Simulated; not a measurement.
## Two runs on YAs

System: YAs (Fm-3m, 6 atoms in the cell).
Method of the first run: DFT PBE, scalar-relativistic, plane waves, PAW, no spin polarisation.

The structure was built on a prototype by a generator; it need not be a known phase. Text and figures count atoms from 1; the logs count them from 0 in places.

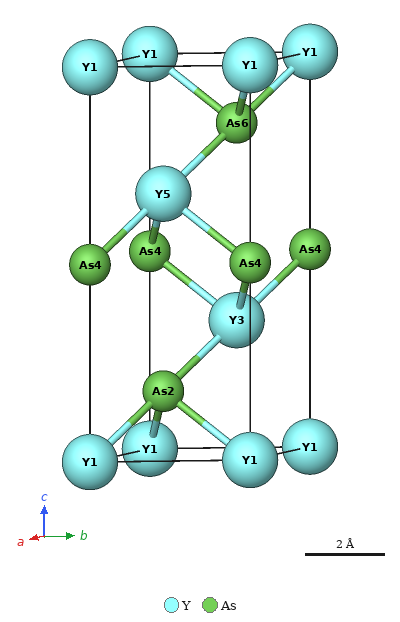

**Figure 1.** The input geometry (ball-and-stick view of the cell of the calculation, seen at an oblique angle; atoms are numbered from 1 in the order of the input).

**The input, the first run**
```yaml
crystal:
  lattice:
    - [4.10829, 0.0, 0.0]
    - [-2.054145, 3.557884, 0.0]
    - [0.0, 0.0, 10.063215]
  atoms:
    - { symbol: "Y", position: [0.0, 0.0, 0.0] }
    - { symbol: As, position: [0.66666667, 0.33333333, 0.16666667] }
    - { symbol: "Y", position: [0.33333333, 0.66666667, 0.33333333] }
    - { symbol: As, position: [0.0, 0.0, 0.5] }
    - { symbol: "Y", position: [0.66666667, 0.33333333, 0.66666667] }
    - { symbol: As, position: [0.33333333, 0.66666667, 0.83333333] }
basis:
  ecutwfc: 420
kpoints:
  mp_grid: { grid: [6, 6, 2] }
hamiltonian:
  xc: pbe
scf:
  occupations: { method: gaussian, width: 0.1 }
output:
  forces: true
  stress: true
  eigenvalues: true
```

Launched with:
```bash
dft run input.yaml --threads 1 --pin off --max-ram 2560MiB --backend cpu --events-out ev --progress --plain --runs-dir out
```

Hardware: 1 thread of Intel Xeon (Granite Rapids), 128 GiB of memory available, shared host.

**Output, shortened to warnings, some set-up lines, iterations and results (the first run)**
```
Basis set: ecut = 420 eV, 2853 PW (Γ), exchange–correlation on 60×60×144 points (8 copies of the dense FFT grid, shifted against one another)
Symmetry: 36 space group operations
k-points: 14 of 72
Initial density: superposition of atomic densities (neutral atoms: chi_scale 0, normalization atom), corrected by the library's trained network
[...]
SCF iter   1: F=—  HF=-26123.851794 eV  |F-HF|=—  |Δ(HF+E_count)|=         —  Δρ=6.50e-4  dr2=6.68e-4  ethr=1.77e-3  ⟨swp⟩=5.9  Hψ=2443  notcnv=0  defer=1
SCF iter   2: F=—  HF=-26123.849997 eV  |F-HF|=—  |Δ(HF+E_count)|=   1.80e-3  Δρ=3.55e-4  dr2=1.52e-4  ethr=8.57e-7  ⟨swp⟩=2.4  Hψ=1329  notcnv=0  defer=1
SCF iter   3: F=—  HF=-26123.850055 eV  |F-HF|=—  |Δ(HF+E_count)|=   5.79e-5  Δρ=9.78e-5  dr2=8.55e-6  ethr=1.95e-7  ⟨swp⟩=2.0  Hψ=1124  notcnv=0
SCF iter   4: F=—  HF=-26123.850078 eV  |F-HF|=—  |Δ(HF+E_count)|=   2.30e-5  Δρ=3.73e-5  dr2=1.90e-6  ethr=1.10e-8  ⟨swp⟩=2.0  Hψ=1124  notcnv=0
SCF iter   5: F=—  HF=-26123.850079 eV  |F-HF|=—  |Δ(HF+E_count)|=   4.20e-7  Δρ=1.07e-5  dr2=1.74e-7  ethr=2.43e-9  ⟨swp⟩=3.0  Hψ=998  notcnv=0
SCF iter   6: F=-26123.850079 eV  HF=-26123.850079 eV  |F-HF|=1.71e-9  |Δ(HF+E_count)|=   9.16e-8  Δρ=2.89e-6  dr2=1.32e-8  ethr=1.28e-10  ⟨swp⟩=7.6  Hψ=2239  notcnv=0
SCF 1 converged in 6 iterations: F = -26123.850079 eV  dr2 = 1.32e-8
SCF converged after 6 iterations
Free energy (F): -26123.850079 eV
Harris-Foulkes:  -26123.850079 eV  (|F-HF|=1.71e-9)
Internal energy: -26123.850078 eV  (E = F + TS)
E sigma→0 (E₀):  -26123.850079 eV
Entropy (-TS):   -0.000000 eV (-0.000 meV/atom)
Fermi energy:    10.486217 eV
--- Per-component energies (eV) ---
  E_band       = -963.589303
  E_kinetic    = 1229.322734
  E_local      = -6997.585952  (includes V_loc(G=0)·N_el)
  E_nonlocal   = -1863.763021
  E_hartree    = 3486.971472
  E_xc         = -762.647163
  E_vxc        = -841.784001  (∫ρ·V_xc dr)
  E_paw        = -13981.723502  (= ΣΔE_a)
  E_vpaw       = 536.274980  (= ΣTr[D̂ρ^β])
  E_aug_tail   = 0.000036  (compensation charges beyond the density's cutoff)
  E_ewald      = -7234.424683
  E_smearing   = -0.000000  (= −TS)
  E_closure    = 0.000000  (closes the sum)
  Σ components = -26123.850079   (vs F -26123.850079, Δ=0.00e0)
--- Forces (eV/Å), atoms counted from 1 ---
  atom   1  Y      0.00000000     0.00000000     0.00000000
  atom   2  As    -0.00000000    -0.00000000     0.00000000
  atom   3  Y      0.00000000     0.00000000     0.00000000
  atom   4  As     0.00000000     0.00000000     0.00000000
  atom   5  Y      0.00000000    -0.00000000     0.00000000
  atom   6  As     0.00000000    -0.00000000     0.00000000
  max |Σ_I F_I| component: 1.46e-26 eV/Å
--- Stress (GPa, compression-positive) ---
        0.707361       0.000000       0.000000
       -0.000000       0.707361      -0.000000
        0.000000       0.000000       0.406167
  P = ⅓ Tr σ = 0.6070 GPa (6.070 kbar)
```

For the second run the input was changed thus:
```diff
-    - [4.10829, 0.0, 0.0]
-    - [-2.054145, 3.557884, 0.0]
-    - [0.0, 0.0, 10.063215]
+    - [4.1184767122, 0.0, 0.0]
+    - [-2.0592383561, 3.5667054576, 0.0]
+    - [0.0, 0.0, 10.0922010974]
-    - { symbol: As, position: [0.66666667, 0.33333333, 0.16666667] }
-    - { symbol: "Y", position: [0.33333333, 0.66666667, 0.33333333] }
+    - { symbol: As, position: [0.6666666667, 0.3333333333, 0.1666666667] }
+    - { symbol: "Y", position: [0.3333333333, 0.6666666667, 0.3333333333] }
-    - { symbol: "Y", position: [0.66666667, 0.33333333, 0.66666667] }
-    - { symbol: As, position: [0.33333333, 0.66666667, 0.83333333] }
+    - { symbol: "Y", position: [0.6666666667, 0.3333333333, 0.6666666667] }
+    - { symbol: As, position: [0.3333333333, 0.6666666667, 0.8333333333] }
-  mp_grid: { grid: [6, 6, 2] }
+  mp_grid: { grid: [21, 21, 8] }
```

Predict how the results change.

With the same functional and potentials, the second run lies 2.2 meV per atom higher (other lines of the input change too). The pressure goes from 0.61 to −0.01 GPa. The volume per atom goes from 24.52 to 24.71 Å³. The number of SCF iterations is the same. The irreducible k-points go from 14 to 351. The plane waves at Γ go from 2853 to 2877. On the same kind of shared host the second run took about 22 times as long.

**Output, shortened to warnings, some set-up lines, iterations and results (the second run)**
```
Basis set: ecut = 420 eV, 2877 PW (Γ), exchange–correlation on 60×60×144 points (8 copies of the dense FFT grid, shifted against one another)
Symmetry: 36 space group operations
k-points: 351 of 3528
Initial density: superposition of atomic densities (neutral atoms: chi_scale 0, normalization atom), corrected by the library's trained network
[...]
SCF iter   1: F=—  HF=-26123.838157 eV  |F-HF|=—  |Δ(HF+E_count)|=         —  Δρ=5.74e-4  dr2=4.56e-4  ethr=1.77e-3  ⟨swp⟩=6.0  Hψ=64105  notcnv=0  defer=4
SCF iter   2: F=—  HF=-26123.836842 eV  |F-HF|=—  |Δ(HF+E_count)|=   1.31e-3  Δρ=3.37e-4  dr2=1.67e-4  ethr=5.84e-7  ⟨swp⟩=2.2  Hψ=33306  notcnv=0  defer=7
SCF iter   3: F=—  HF=-26123.836891 eV  |F-HF|=—  |Δ(HF+E_count)|=   4.82e-5  Δρ=8.30e-5  dr2=6.23e-6  ethr=2.14e-7  ⟨swp⟩=2.5  Hψ=25849  notcnv=0  defer=7
SCF iter   4: F=—  HF=-26123.836911 eV  |F-HF|=—  |Δ(HF+E_count)|=   2.01e-5  Δρ=3.96e-5  dr2=2.30e-6  ethr=7.99e-9  ⟨swp⟩=2.0  Hψ=21473  notcnv=0  defer=7
SCF iter   5: F=—  HF=-26123.836911 eV  |F-HF|=—  |Δ(HF+E_count)|=   8.06e-8  Δρ=9.91e-6  dr2=1.57e-7  ethr=2.95e-9  ⟨swp⟩=2.0  Hψ=28241  notcnv=0  defer=7
SCF iter   6: F=-26123.836911 eV  HF=-26123.836911 eV  |F-HF|=6.16e-9  |Δ(HF+E_count)|=   1.72e-7  Δρ=3.82e-6  dr2=2.09e-8  ethr=1.28e-10  ⟨swp⟩=8.3  Hψ=67234  notcnv=0
SCF 1 converged in 6 iterations: F = -26123.836911 eV  dr2 = 2.09e-8
SCF converged after 6 iterations
Free energy (F): -26123.836911 eV
Harris-Foulkes:  -26123.836911 eV  (|F-HF|=6.16e-9)
Internal energy: -26123.833714 eV  (E = F + TS)
E sigma→0 (E₀):  -26123.835313 eV
Entropy (-TS):   -0.003196 eV (-0.533 meV/atom)
Fermi energy:    10.467799 eV
--- Per-component energies (eV) ---
  E_band       = -971.991483
  E_kinetic    = 1228.313137
  E_local      = -7026.127503  (includes V_loc(G=0)·N_el)
  E_nonlocal   = -1863.778616
  E_hartree    = 3497.291263
  E_xc         = -762.231303
  E_vxc        = -841.226170  (∫ρ·V_xc dr)
  E_paw        = -13981.730993  (= ΣΔE_a)
  E_vpaw       = 536.232145  (= ΣTr[D̂ρ^β])
  E_aug_tail   = 0.000036  (compensation charges beyond the density's cutoff)
  E_ewald      = -7215.569735
  E_smearing   = -0.003196  (= −TS)
  E_closure    = -0.000000  (closes the sum)
  Σ components = -26123.836911   (vs F -26123.836911, Δ=0.00e0)
--- Forces (eV/Å), atoms counted from 1 ---
  atom   1  Y      0.00000000     0.00000000     0.00000000
  atom   2  As     0.00000000    -0.00000000     0.00000000
  atom   3  Y      0.00000000     0.00000000     0.00000000
  atom   4  As     0.00000000     0.00000000     0.00000000
  atom   5  Y      0.00000000    -0.00000000     0.00000000
  atom   6  As     0.00000000     0.00000000     0.00000000
  max |Σ_I F_I| component: 4.40e-28 eV/Å
--- Stress (GPa, compression-positive) ---
        0.003800       0.000000       0.000000
        0.000000       0.003800      -0.000000
       -0.000000      -0.000000      -0.027796
  P = ⅓ Tr σ = -0.0067 GPa (-0.067 kbar)
```

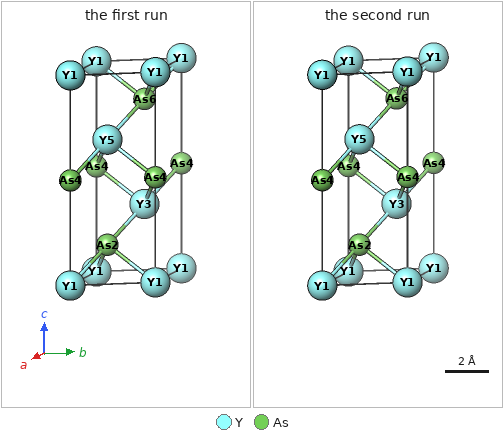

**Figure 2.** The two input geometries at one scale (ball-and-stick view of the cell of the calculation, seen slightly off an axis). The atoms keep their places relative to the cell (all moves are under 0.005 Å). Cell: a = b 4.108 → 4.118 Å (+0.2 %), c 10.063 → 10.092 Å (+0.3 %). Volume +0.8 %. Among the contacts that change: As2–Y3 2.905 → 2.913 Å.

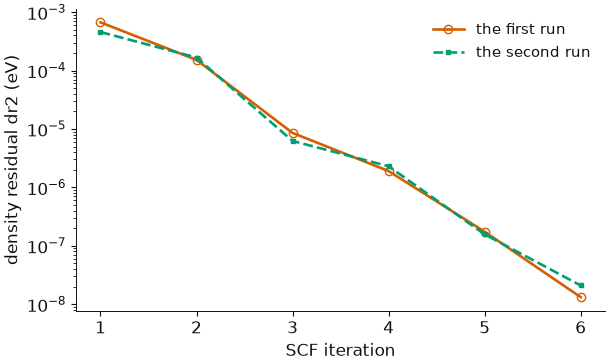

**Figure 3.** Convergence of the two runs: density residual dr2 against the SCF iteration. The first run takes 6 iterations in all, and the second run takes 6.

**The two runs side by side**

| quantity | the first run | the second run |
| --- | --- | --- |
| outcome | converged | converged |
| free energy per atom (eV) | −4353.9750 | −4353.9728 |
| energy per atom, smearing taken to zero (eV) | −4353.9750 | −4353.9726 |
| gap on the mesh (eV) | 0.00 | 0.00 |
| pressure (GPa) | 0.61 | −0.01 |
| volume per atom (Å³) | 24.52 | 24.71 |
| largest force (eV/Å) | 0.000 | 0.000 |
| SCF iterations | 6 | 6 |
| irreducible k-points | 14 | 351 |
| plane waves at Γ | 2853 | 2877 |
| wall time (shared host) | 2.4 s | 53 s |
